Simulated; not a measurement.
**Run report: GePH6OF, molecular dynamics (part 1 of 3)**

GePH6OF, computed with RKS PBE-D4/def2-SVP.

It belongs to a series of runs on one base structure; here: dynamics from the highest image of the converged band. Figures and captions count atoms from 1; the log counts them from 0 in places.

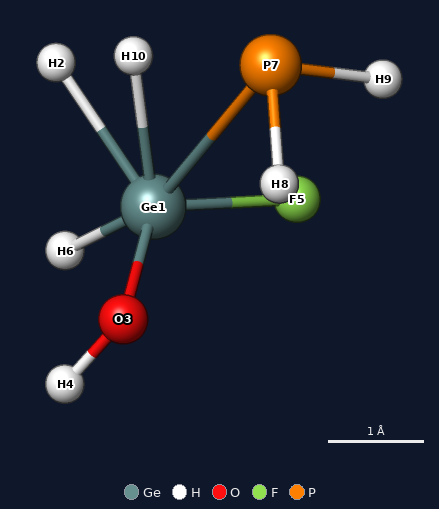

Fig. 1: The input geometry (ball-and-stick view, seen at a tilt; atoms are numbered from 1 in the order of the input). Sticks mark near contacts. Bond lengths as drawn: F–Ge 1.78 Å, Ge–H 1.56 to 1.83 Å, Ge–O 1.80 Å, Ge–P 2.70 Å, H–O 0.98 Å and H–P 1.43 Å.

**Summary**

```tsv
quantity	value
outcome	finished
mean temperature over the second half	2166 K
trajectory	200 steps, 100 fs
ensemble	nve
temperature in the input	300.0 K
time step	0.5 fs
potential energy (last step)	−70636.9618 eV
mean-field energy (last step)	−70636.8156 eV
largest force (length of the vector) (last step)	2.061 eV/Å
hardware	4 threads of Arm Neoverse V1, 24 GiB of memory available, shared host
wall time	3 min (CPU time 11 min)
peak memory	0.16 GiB
```

**Notes**

So short a trajectory is not equilibrated.

**The input**
```yaml
crystal:
  periodic: [false, false, false]
  atoms:
    - { symbol: Ge, position_ang: [0.309194, 0.151939, 0.028225] }
    - { symbol: H, position_ang: [-0.250152, -0.082139, 1.757107] }
    - { symbol: O, position_ang: [1.96842, -0.472344, -0.294663] }
    - { symbol: H, position_ang: [1.884845, -1.362197, -0.697082] }
    - { symbol: F, position_ang: [-0.48618, 1.410163, -0.941085] }
    - { symbol: H, position_ang: [-0.636173, -1.032132, -0.362178] }
    - { symbol: P, position_ang: [1.524865, 2.152289, 1.378787] }
    - { symbol: H, position_ang: [2.658064, 1.779346, 0.586534] }
    - { symbol: H, position_ang: [0.918166, 3.033304, 0.427353] }
    - { symbol: H, position_ang: [0.406751, 0.765572, 1.706303] }
basis:
  gaussian: { orbitals: def2-SVP }
hamiltonian:
  xc: pbe
  dispersion: d4
md:
  timestep: 0.5
  n_steps: 200
  ensemble: nve
  temperature: 300.0
  initial_velocities: maxwell_boltzmann
  seed: 7935
```

Run as:
```bash
dft run input.yaml --threads 4 --pin off --max-ram 5120MiB --backend cpu --events-out ev --progress --plain --runs-dir out
```

**Output**
```
Engine: dft, aarch64-unknown-linux-gnu
Functional definition: PBE
  parameter kappa = 0.804
  parameter beta = 0.06672455060314922
  exchange = pbe_x(kappa = kappa, mu = beta*pi^2/3)
  correlation = pbe_c(beta = beta)
1197 factors; their error is unknown
mean field evaluation 1: about -70627.9207 eV, gradient 6.6e1 eV
mean field evaluation 2: about -70566.8623 eV, gradient 1.8e2 eV
mean field evaluation 4: about -70634.6830 eV, gradient 1.7e1 eV
mean field evaluation 8: about -70635.2445 eV, gradient 2.7e-1 eV
mean field evaluation 16: about -70635.1873 eV, gradient 6.3e-4 eV
mean field -70635.18731429 eV, -2595.7952555507 hartree, gradient 3.8e-5 eV, S^2 0.000000; 0 other end points of the search recorded, 0 dependent functions left out
the calculation of the forces begins
reference -70635.18734927 eV, -2595.7952568360 hartree; 35, 35 occupied and 73, 73 virtual orbitals, 1197 factors
md step     0: t =     0.00 fs  T =   300.0 K  F+E_penalty+E_count = -70635.40034633 eV  E_kin = 0.310224 eV  conserved = -70635.09012233 eV  (28 SCF iters)
these checks for a lower state are left out or cut short: starts, cluster_reference, orbital_swaps, neighbouring_geometries, increment
1197 factors; their error is unknown
mean field -70635.18158493 eV, -2595.7950450004 hartree, gradient 1.7e-5 eV, S^2 0.000000; 0 other end points of the search recorded, 0 dependent functions left out
the calculation of the forces begins
reference -70635.18161997 eV, -2595.7950462881 hartree; 35, 35 occupied and 73, 73 virtual orbitals, 1197 factors
md step     1: t =     0.50 fs  T =   294.6 K  F+E_penalty+E_count = -70635.39468291 eV  E_kin = 0.304627 eV  conserved = -70635.09005640 eV  (31 SCF iters, 3 dispersion substeps)
[... from here on the SCF iterations and repeated set-up lines of each step are left out, up to the last step ...]
md step     2: t =     1.00 fs  T =   279.3 K  F+E_penalty+E_count = -70635.37869887 eV  E_kin = 0.288817 eV  conserved = -70635.08988235 eV  (30 SCF iters, 3 dispersion substeps)
md step     3: t =     1.50 fs  T =   256.7 K  F+E_penalty+E_count = -70635.35511881 eV  E_kin = 0.265472 eV  conserved = -70635.08964678 eV  (30 SCF iters, 3 dispersion substeps)
md step     4: t =     2.00 fs  T =   230.4 K  F+E_penalty+E_count = -70635.32766976 eV  E_kin = 0.238270 eV  conserved = -70635.08939983 eV  (30 SCF iters, 3 dispersion substeps)
md step     5: t =     2.50 fs  T =   204.1 K  F+E_penalty+E_count = -70635.30024972 eV  E_kin = 0.211058 eV  conserved = -70635.08919210 eV  (30 SCF iters, 3 dispersion substeps)
md step     6: t =     3.00 fs  T =   180.9 K  F+E_penalty+E_count = -70635.27614247 eV  E_kin = 0.187082 eV  conserved = -70635.08906007 eV  (30 SCF iters, 3 dispersion substeps)
md step     7: t =     3.50 fs  T =   162.9 K  F+E_penalty+E_count = -70635.25745541 eV  E_kin = 0.168438 eV  conserved = -70635.08901694 eV  (30 SCF iters, 3 dispersion substeps)
md step     8: t =     4.00 fs  T =   150.7 K  F+E_penalty+E_count = -70635.24490121 eV  E_kin = 0.155849 eV  conserved = -70635.08905267 eV  (30 SCF iters, 3 dispersion substeps)
md step     9: t =     4.50 fs  T =   143.9 K  F+E_penalty+E_count = -70635.23796393 eV  E_kin = 0.148829 eV  conserved = -70635.08913459 eV  (29 SCF iters, 3 dispersion substeps)
md step    10: t =     5.00 fs  T =   141.4 K  F+E_penalty+E_count = -70635.23539831 eV  E_kin = 0.146176 eV  conserved = -70635.08922276 eV  (30 SCF iters, 3 dispersion substeps)
md step    11: t =     5.50 fs  T =   141.7 K  F+E_penalty+E_count = -70635.23584994 eV  E_kin = 0.146565 eV  conserved = -70635.08928500 eV  (29 SCF iters, 3 dispersion substeps)
md step    12: t =     6.00 fs  T =   144.1 K  F+E_penalty+E_count = -70635.23832365 eV  E_kin = 0.149008 eV  conserved = -70635.08931530 eV  (29 SCF iters, 3 dispersion substeps)
md step    13: t =     6.50 fs  T =   147.9 K  F+E_penalty+E_count = -70635.24226211 eV  E_kin = 0.152927 eV  conserved = -70635.08933491 eV  (31 SCF iters, 3 dispersion substeps)
md step    14: t =     7.00 fs  T =   152.7 K  F+E_penalty+E_count = -70635.24723347 eV  E_kin = 0.157857 eV  conserved = -70635.08937601 eV  (31 SCF iters, 3 dispersion substeps)
md step    15: t =     7.50 fs  T =   157.7 K  F+E_penalty+E_count = -70635.25248688 eV  E_kin = 0.163033 eV  conserved = -70635.08945374 eV  (31 SCF iters, 3 dispersion substeps)
md step    16: t =     8.00 fs  T =   161.7 K  F+E_penalty+E_count = -70635.25675237 eV  E_kin = 0.167201 eV  conserved = -70635.08955102 eV  (30 SCF iters, 3 dispersion substeps)
md step    17: t =     8.50 fs  T =   163.3 K  F+E_penalty+E_count = -70635.25849694 eV  E_kin = 0.168866 eV  conserved = -70635.08963106 eV  (30 SCF iters, 3 dispersion substeps)
md step    18: t =     9.00 fs  T =   161.4 K  F+E_penalty+E_count = -70635.25650408 eV  E_kin = 0.166849 eV  conserved = -70635.08965500 eV  (30 SCF iters, 3 dispersion substeps)
md step    19: t =     9.50 fs  T =   155.5 K  F+E_penalty+E_count = -70635.25045301 eV  E_kin = 0.160849 eV  conserved = -70635.08960437 eV  (31 SCF iters, 3 dispersion substeps)
md step    20: t =    10.00 fs  T =   146.7 K  F+E_penalty+E_count = -70635.24118342 eV  E_kin = 0.151694 eV  conserved = -70635.08948905 eV  (31 SCF iters, 3 dispersion substeps)
md step    21: t =    10.50 fs  T =   136.6 K  F+E_penalty+E_count = -70635.23054418 eV  E_kin = 0.141205 eV  conserved = -70635.08933930 eV  (31 SCF iters, 3 dispersion substeps)
md step    22: t =    11.00 fs  T =   127.4 K  F+E_penalty+E_count = -70635.22092514 eV  E_kin = 0.131732 eV  conserved = -70635.08919310 eV  (31 SCF iters, 3 dispersion substeps)
md step    23: t =    11.50 fs  T =   121.4 K  F+E_penalty+E_count = -70635.21464965 eV  E_kin = 0.125562 eV  conserved = -70635.08908732 eV  (30 SCF iters, 3 dispersion substeps)
md step    24: t =    12.00 fs  T =   120.2 K  F+E_penalty+E_count = -70635.21338956 eV  E_kin = 0.124341 eV  conserved = -70635.08904880 eV  (31 SCF iters, 3 dispersion substeps)
md step    25: t =    12.50 fs  T =   124.4 K  F+E_penalty+E_count = -70635.21774489 eV  E_kin = 0.128657 eV  conserved = -70635.08908757 eV  (31 SCF iters, 3 dispersion substeps)
md step    26: t =    13.00 fs  T =   133.4 K  F+E_penalty+E_count = -70635.22710367 eV  E_kin = 0.137913 eV  conserved = -70635.08919054 eV  (31 SCF iters, 3 dispersion substeps)
md step    27: t =    13.50 fs  T =   145.6 K  F+E_penalty+E_count = -70635.23986524 eV  E_kin = 0.150544 eV  conserved = -70635.08932104 eV  (31 SCF iters, 3 dispersion substeps)
md step    28: t =    14.00 fs  T =   159.2 K  F+E_penalty+E_count = -70635.25402249 eV  E_kin = 0.164594 eV  conserved = -70635.08942869 eV  (31 SCF iters, 3 dispersion substeps)
md step    29: t =    14.50 fs  T =   172.6 K  F+E_penalty+E_count = -70635.26795263 eV  E_kin = 0.178485 eV  conserved = -70635.08946735 eV  (31 SCF iters, 3 dispersion substeps)
md step    30: t =    15.00 fs  T =   185.4 K  F+E_penalty+E_count = -70635.28112695 eV  E_kin = 0.191710 eV  conserved = -70635.08941691 eV  (31 SCF iters, 3 dispersion substeps)
md step    31: t =    15.50 fs  T =   198.4 K  F+E_penalty+E_count = -70635.29440678 eV  E_kin = 0.205110 eV  conserved = -70635.08929681 eV  (31 SCF iters, 3 dispersion substeps)
md step    32: t =    16.00 fs  T =   213.3 K  F+E_penalty+E_count = -70635.30974052 eV  E_kin = 0.220585 eV  conserved = -70635.08915558 eV  (30 SCF iters, 3 dispersion substeps)
md step    33: t =    16.50 fs  T =   232.4 K  F+E_penalty+E_count = -70635.32940648 eV  E_kin = 0.240361 eV  conserved = -70635.08904500 eV  (29 SCF iters, 3 dispersion substeps)
md step    34: t =    17.00 fs  T =   257.4 K  F+E_penalty+E_count = -70635.35521544 eV  E_kin = 0.266223 eV  conserved = -70635.08899275 eV  (29 SCF iters, 3 dispersion substeps)
md step    35: t =    17.50 fs  T =   289.2 K  F+E_penalty+E_count = -70635.38808747 eV  E_kin = 0.299090 eV  conserved = -70635.08899712 eV  (29 SCF iters, 3 dispersion substeps)
md step    36: t =    18.00 fs  T =   327.9 K  F+E_penalty+E_count = -70635.42809641 eV  E_kin = 0.339052 eV  conserved = -70635.08904490 eV  (29 SCF iters, 3 dispersion substeps)
md step    37: t =    18.50 fs  T =   372.9 K  F+E_penalty+E_count = -70635.47472369 eV  E_kin = 0.385594 eV  conserved = -70635.08912925 eV  (29 SCF iters, 3 dispersion substeps)
md step    38: t =    19.00 fs  T =   423.3 K  F+E_penalty+E_count = -70635.52698386 eV  E_kin = 0.437714 eV  conserved = -70635.08926997 eV  (29 SCF iters, 3 dispersion substeps)
md step    39: t =    19.50 fs  T =   477.4 K  F+E_penalty+E_count = -70635.58319953 eV  E_kin = 0.493695 eV  conserved = -70635.08950409 eV  (29 SCF iters, 3 dispersion substeps)
md step    40: t =    20.00 fs  T =   532.5 K  F+E_penalty+E_count = -70635.64049935 eV  E_kin = 0.550629 eV  conserved = -70635.08987059 eV  (29 SCF iters, 3 dispersion substeps)
md step    41: t =    20.50 fs  T =   584.0 K  F+E_penalty+E_count = -70635.69428809 eV  E_kin = 0.603906 eV  conserved = -70635.09038184 eV  (29 SCF iters, 3 dispersion substeps)
md step    42: t =    21.00 fs  T =   625.8 K  F+E_penalty+E_count = -70635.73811607 eV  E_kin = 0.647125 eV  conserved = -70635.09099128 eV  (29 SCF iters, 3 dispersion substeps)
md step    43: t =    21.50 fs  T =   650.7 K  F+E_penalty+E_count = -70635.76446147 eV  E_kin = 0.672905 eV  conserved = -70635.09155678 eV  (29 SCF iters, 3 dispersion substeps)
md step    44: t =    22.00 fs  T =   652.8 K  F+E_penalty+E_count = -70635.76689513 eV  E_kin = 0.675053 eV  conserved = -70635.09184195 eV  (28 SCF iters, 3 dispersion substeps)
md step    45: t =    22.50 fs  T =   630.5 K  F+E_penalty+E_count = -70635.74357467 eV  E_kin = 0.651994 eV  conserved = -70635.09158051 eV  (28 SCF iters, 3 dispersion substeps)
md step    46: t =    23.00 fs  T =   590.2 K  F+E_penalty+E_count = -70635.70097301 eV  E_kin = 0.610330 eV  conserved = -70635.09064307 eV  (26 SCF iters, 3 dispersion substeps)
md step    47: t =    23.50 fs  T =   547.5 K  F+E_penalty+E_count = -70635.65539184 eV  E_kin = 0.566160 eV  conserved = -70635.08923143 eV  (26 SCF iters, 3 dispersion substeps)
md step    48: t =    24.00 fs  T =   523.8 K  F+E_penalty+E_count = -70635.62958117 eV  E_kin = 0.541672 eV  conserved = -70635.08790929 eV  (25 SCF iters, 3 dispersion substeps)
md step    49: t =    24.50 fs  T =   538.6 K  F+E_penalty+E_count = -70635.64423864 eV  E_kin = 0.556913 eV  conserved = -70635.08732523 eV  (26 SCF iters, 3 dispersion substeps)
md step    50: t =    25.00 fs  T =   600.2 K  F+E_penalty+E_count = -70635.70847022 eV  E_kin = 0.620688 eV  conserved = -70635.08778244 eV  (27 SCF iters, 3 dispersion substeps)
md step    51: t =    25.50 fs  T =   702.4 K  F+E_penalty+E_count = -70635.81534591 eV  E_kin = 0.726310 eV  conserved = -70635.08903624 eV  (25 SCF iters, 3 dispersion substeps)
md step    52: t =    26.00 fs  T =   826.7 K  F+E_penalty+E_count = -70635.94540834 eV  E_kin = 0.854899 eV  conserved = -70635.09050936 eV  (26 SCF iters, 3 dispersion substeps)
md step    53: t =    26.50 fs  T =   951.1 K  F+E_penalty+E_count = -70636.07520639 eV  E_kin = 0.983536 eV  conserved = -70635.09167071 eV  (26 SCF iters, 3 dispersion substeps)
md step    54: t =    27.00 fs  T =  1057.1 K  F+E_penalty+E_count = -70636.18542821 eV  E_kin = 1.093166 eV  conserved = -70635.09226203 eV  (25 SCF iters, 3 dispersion substeps)
md step    55: t =    27.50 fs  T =  1134.3 K  F+E_penalty+E_count = -70636.26520368 eV  E_kin = 1.172919 eV  conserved = -70635.09228490 eV  (25 SCF iters, 3 dispersion substeps)
md step    56: t =    28.00 fs  T =  1180.3 K  F+E_penalty+E_count = -70636.31244381 eV  E_kin = 1.220553 eV  conserved = -70635.09189092 eV  (25 SCF iters, 3 dispersion substeps)
md step    57: t =    28.50 fs  T =  1199.6 K  F+E_penalty+E_count = -70636.33175789 eV  E_kin = 1.240482 eV  conserved = -70635.09127545 eV  (26 SCF iters, 3 dispersion substeps)
md step    58: t =    29.00 fs  T =  1200.0 K  F+E_penalty+E_count = -70636.33154525 eV  E_kin = 1.240932 eV  conserved = -70635.09061292 eV  (26 SCF iters, 3 dispersion substeps)
md step    59: t =    29.50 fs  T =  1190.7 K  F+E_penalty+E_count = -70636.32128343 eV  E_kin = 1.231251 eV  conserved = -70635.09003258 eV  (26 SCF iters, 3 dispersion substeps)
md step    60: t =    30.00 fs  T =  1179.7 K  F+E_penalty+E_count = -70636.30947368 eV  E_kin = 1.219866 eV  conserved = -70635.08960809 eV  (28 SCF iters, 3 dispersion substeps)
md step    61: t =    30.50 fs  T =  1173.1 K  F+E_penalty+E_count = -70636.30239881 eV  E_kin = 1.213033 eV  conserved = -70635.08936596 eV  (26 SCF iters, 3 dispersion substeps)
md step    62: t =    31.00 fs  T =  1174.3 K  F+E_penalty+E_count = -70636.30365798 eV  E_kin = 1.214369 eV  conserved = -70635.08928887 eV  (26 SCF iters, 3 dispersion substeps)
md step    63: t =    31.50 fs  T =  1184.7 K  F+E_penalty+E_count = -70636.31438584 eV  E_kin = 1.225058 eV  conserved = -70635.08932736 eV  (26 SCF iters, 3 dispersion substeps)
md step    64: t =    32.00 fs  T =  1203.5 K  F+E_penalty+E_count = -70636.33395959 eV  E_kin = 1.244537 eV  conserved = -70635.08942239 eV  (26 SCF iters, 3 dispersion substeps)
md step    65: t =    32.50 fs  T =  1229.5 K  F+E_penalty+E_count = -70636.36089266 eV  E_kin = 1.271370 eV  conserved = -70635.08952305 eV  (26 SCF iters, 3 dispersion substeps)
md step    66: t =    33.00 fs  T =  1261.0 K  F+E_penalty+E_count = -70636.39358830 eV  E_kin = 1.303979 eV  conserved = -70635.08960934 eV  (26 SCF iters, 3 dispersion substeps)
md step    67: t =    33.50 fs  T =  1296.8 K  F+E_penalty+E_count = -70636.43064965 eV  E_kin = 1.340955 eV  conserved = -70635.08969496 eV  (26 SCF iters, 3 dispersion substeps)
md step    68: t =    34.00 fs  T =  1335.4 K  F+E_penalty+E_count = -70636.47069142 eV  E_kin = 1.380880 eV  conserved = -70635.08981096 eV  (26 SCF iters, 3 dispersion substeps)
md step    69: t =    34.50 fs  T =  1375.1 K  F+E_penalty+E_count = -70636.51193180 eV  E_kin = 1.421966 eV  conserved = -70635.08996561 eV  (26 SCF iters, 3 dispersion substeps)
md step    70: t =    35.00 fs  T =  1413.8 K  F+E_penalty+E_count = -70636.55211329 eV  E_kin = 1.461997 eV  conserved = -70635.09011614 eV  (26 SCF iters, 3 dispersion substeps)
md step    71: t =    35.50 fs  T =  1449.6 K  F+E_penalty+E_count = -70636.58915029 eV  E_kin = 1.498971 eV  conserved = -70635.09017891 eV  (26 SCF iters, 3 dispersion substeps)
md step    72: t =    36.00 fs  T =  1481.8 K  F+E_penalty+E_count = -70636.62234864 eV  E_kin = 1.532274 eV  conserved = -70635.09007498 eV  (27 SCF iters, 3 dispersion substeps)
md step    73: t =    36.50 fs  T =  1512.1 K  F+E_penalty+E_count = -70636.65347661 eV  E_kin = 1.563673 eV  conserved = -70635.08980372 eV  (27 SCF iters, 3 dispersion substeps)
md step    74: t =    37.00 fs  T =  1544.6 K  F+E_penalty+E_count = -70636.68672611 eV  E_kin = 1.597248 eV  conserved = -70635.08947784 eV  (27 SCF iters, 3 dispersion substeps)
md step    75: t =    37.50 fs  T =  1583.8 K  F+E_penalty+E_count = -70636.72703802 eV  E_kin = 1.637742 eV  conserved = -70635.08929573 eV  (26 SCF iters, 3 dispersion substeps)
md step    76: t =    38.00 fs  T =  1632.1 K  F+E_penalty+E_count = -70636.77719792 eV  E_kin = 1.687751 eV  conserved = -70635.08944688 eV  (26 SCF iters, 3 dispersion substeps)
md step    77: t =    38.50 fs  T =  1687.6 K  F+E_penalty+E_count = -70636.83512172 eV  E_kin = 1.745131 eV  conserved = -70635.08999052 eV  (26 SCF iters, 3 dispersion substeps)
md step    78: t =    39.00 fs  T =  1742.9 K  F+E_penalty+E_count = -70636.89306327 eV  E_kin = 1.802265 eV  conserved = -70635.09079842 eV  (27 SCF iters, 3 dispersion substeps)
md step    79: t =    39.50 fs  T =  1787.1 K  F+E_penalty+E_count = -70636.93958072 eV  E_kin = 1.847989 eV  conserved = -70635.09159136 eV  (26 SCF iters, 3 dispersion substeps)
md step    80: t =    40.00 fs  T =  1809.9 K  F+E_penalty+E_count = -70636.96365723 eV  E_kin = 1.871599 eV  conserved = -70635.09205834 eV  (27 SCF iters, 3 dispersion substeps)
md step    81: t =    40.50 fs  T =  1805.8 K  F+E_penalty+E_count = -70636.95929061 eV  E_kin = 1.867312 eV  conserved = -70635.09197815 eV  (27 SCF iters, 3 dispersion substeps)
md step    82: t =    41.00 fs  T =  1776.8 K  F+E_penalty+E_count = -70636.92870490 eV  E_kin = 1.837388 eV  conserved = -70635.09131641 eV  (28 SCF iters, 3 dispersion substeps)
md step    83: t =    41.50 fs  T =  1733.4 K  F+E_penalty+E_count = -70636.88274048 eV  E_kin = 1.792473 eV  conserved = -70635.09026701 eV  (26 SCF iters, 3 dispersion substeps)
```
